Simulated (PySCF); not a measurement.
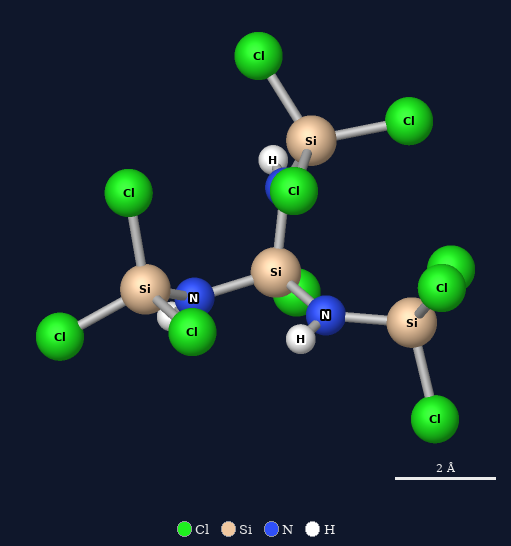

Figure 1. The structure (ball-and-stick view, seen on its broad side). Bond lengths as drawn: Cl–Si 1.99 to 2.01 Å, H–N 1.01 Å and N–Si 1.73 to 1.74 Å.

NMR shielding calculation of Si4N3H3Cl10

- system: Si4N3H3Cl10, SMILES Cl[Si](Cl)(Cl)N[Si](Cl)(N[Si](Cl)(Cl)Cl)N[Si](Cl)(Cl)Cl
- method: GIAO B97-2/6-31G NMR shielding, non-relativistic, gas phase (PySCF 2.14.0)

The geometry comes from this level: GFN2-xTB. Figures and captions count atoms from 1; the log counts them from 0 in places.

What the program printed
```
coarse grid: 27784 points
cycle   1  E = -5926.1560646873  dE =  3.553e+00  |g| = 1.026e+00  |ddm| = 5.509e+00
cycle   2  E = -5926.1232399411  dE =  3.282e-02  |g| = 1.131e+00  |ddm| = 3.976e+00
cycle   3  E = -5926.5019907754  dE = -3.788e-01  |g| = 5.563e-02  |ddm| = 2.001e+00
cycle   4  E = -5926.5025211944  dE = -5.304e-04  |g| = 3.832e-02  |ddm| = 1.588e-01
cycle   5  E = -5926.5029047385  dE = -3.835e-04  |g| = 4.362e-03  |ddm| = 5.642e-02
cycle   6  E = -5926.5029105959  dE = -5.857e-06  |g| = 1.363e-03  |ddm| = 1.057e-02
final grid: 533328 points
cycle   7  E = -5926.2693582965  dE = -3.449e-05  |g| = 7.909e-03  |ddm| = 4.632e-02
cycle   8  E = -5926.2693581207  dE =  1.758e-07  |g| = 7.820e-03  |ddm| = 2.854e-02
cycle   9  E = -5926.2693774781  dE = -1.936e-05  |g| = 1.231e-03  |ddm| = 1.587e-02
cycle  10  E = -5926.2693778486  dE = -3.705e-07  |g| = 2.377e-04  |ddm| = 1.852e-03
cycle  11  E = -5926.2693778629  dE = -1.424e-08  |g| = 4.008e-05  |ddm| = 4.119e-04
cycle  12  E = -5926.2693778633  dE = -4.438e-10  |g| = 1.626e-05  |ddm| = 9.396e-05
```

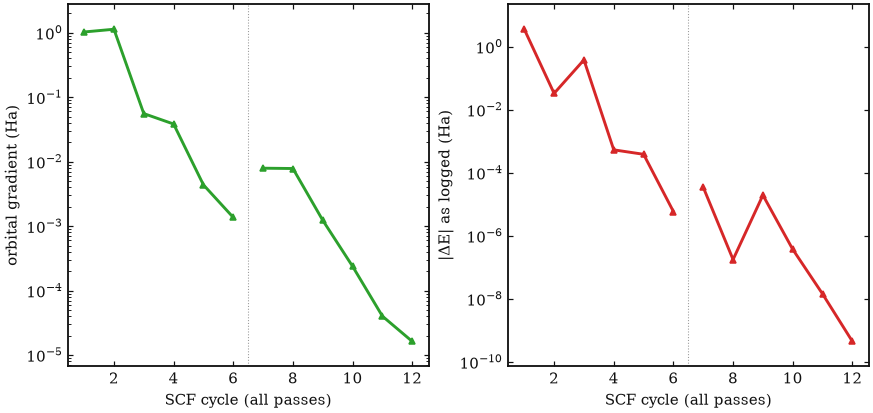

Figure 2. Convergence of the self-consistent field: orbital gradient and size of the energy change against the SCF cycle. The dotted line marks the change from a coarse to the final integration grid. The first 6 cycles use a coarse grid, the final grid takes over at cycle 7, and the field converges after 12 cycles in all.

```
converged SCF energy = -5926.2693778633

GIAO shielding tensors (ppm)
atom      isotropic    diamagn.    paramagn.     s11        s22        s33       span
  0 Cl     817.525    1145.691    -328.165    732.470    762.789    957.317    224.847
  1 Si     390.178     874.224    -484.046    368.762    393.656    408.117     39.355
  2 Cl     851.718    1147.367    -295.649    787.258    818.143    949.754    162.496
  3 Cl     816.680    1146.802    -330.121    740.904    772.236    936.901    195.996
  4 N      204.903     342.913    -138.010    183.704    196.106    234.898     51.194
  5 Si     447.414     876.573    -429.160    427.424    445.539    469.278     41.854
  6 Cl     920.316    1149.219    -228.903    860.452    886.287   1014.208    153.755
  7 N      205.725     337.331    -131.607    181.416    185.758    250.001     68.584
  8 Si     391.758     875.921    -484.163    373.446    396.000    405.828     32.382
  9 Cl     810.443    1147.506    -337.063    733.519    760.778    937.032    203.513
 10 Cl     849.531    1146.510    -296.980    771.355    784.089    993.147    221.792
 11 Cl     817.882    1148.729    -330.847    748.879    767.988    936.778    187.899
 12 N      201.541     338.100    -136.559    184.662    188.443    231.518     46.855
 13 Si     390.382     874.214    -483.833    369.395    391.619    410.131     40.736
 14 Cl     832.356    1149.041    -316.686    766.373    794.452    936.242    169.868
 15 Cl     837.340    1146.699    -309.359    759.528    782.706    969.786    210.258
 16 Cl     800.773    1146.652    -345.879    730.779    745.709    925.831    195.052
 17 H       32.017      34.167      -2.150     21.555     30.744     43.753     22.198
 18 H       32.708      32.878      -0.171     22.436     32.463     43.224     20.788
 19 H       32.879      33.193      -0.314     24.638     31.674     42.326     17.688
```

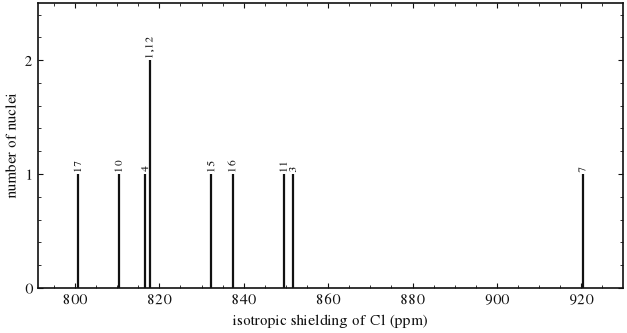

Figure 3. Isotropic shieldings of the chlorine nuclei in this fixed geometry, labelled by atom number; shielding grows to the right, so chemical shift grows to the left. The least shielded is Cl17 (800.8 ppm), the most shielded Cl7 (920.3 ppm).

The run was set up as follows.

Input
```
{"job": {"kind": "nmr", "xc": "B97-2", "basis": "6-31G", "pop": false, "grid": 4}, "charge": 0, "multiplicity": 1}
Cl    -3.390358     2.902767     0.195507
Si    -2.529733     1.189381     0.789382
Cl    -3.622412    -0.388347     0.230347
Cl    -2.249051     1.205239     2.776842
N     -0.987092     1.070203     0.008018
Si    -0.347417    -0.117900    -1.068455
Cl    -1.541274    -0.481368    -2.623405
N      1.139575     0.505237    -1.714245
Si     2.608264     0.911444    -0.905006
Cl     3.434341    -0.716314    -0.073799
Cl     3.818511     1.690729    -2.304676
Cl     2.198081     2.267829     0.520899
N     -0.095804    -1.607321    -0.215357
Si     0.136272    -1.980740     1.462035
Cl     0.918196    -0.391858     2.391825
Cl     1.392851    -3.545854     1.513984
Cl    -1.620823    -2.462144     2.306451
H     -0.335987     1.804738     0.244945
H      1.163362     0.563196    -2.719294
H     -0.089501    -2.418917    -0.815999
```

The first line tells a small driver script what to run in PySCF; the rest is the geometry in Å.

Run as:
```bash
OMP_NUM_THREADS=1 python <driver script> task.json out
```

Summary

- outcome: converged
- total energy: −5926.269378 hartree
- HOMO: −8.48 eV
- LUMO: −1.23 eV
- dipole moment: 2.55 D
- isotropic shielding, Cl: 800.8 to 920.3 ppm
- isotropic shielding, Si: 390.2 to 447.4 ppm
- isotropic shielding, N: 201.5 to 205.7 ppm
- isotropic shielding, H: 32.0 to 32.9 ppm
- hardware: 1 CPU thread, shared host
- wall time: 3.1 min
- peak memory: 1.8 GiB

Hardware: one thread of Intel Xeon Platinum 8488C. The machine was shared with other jobs.
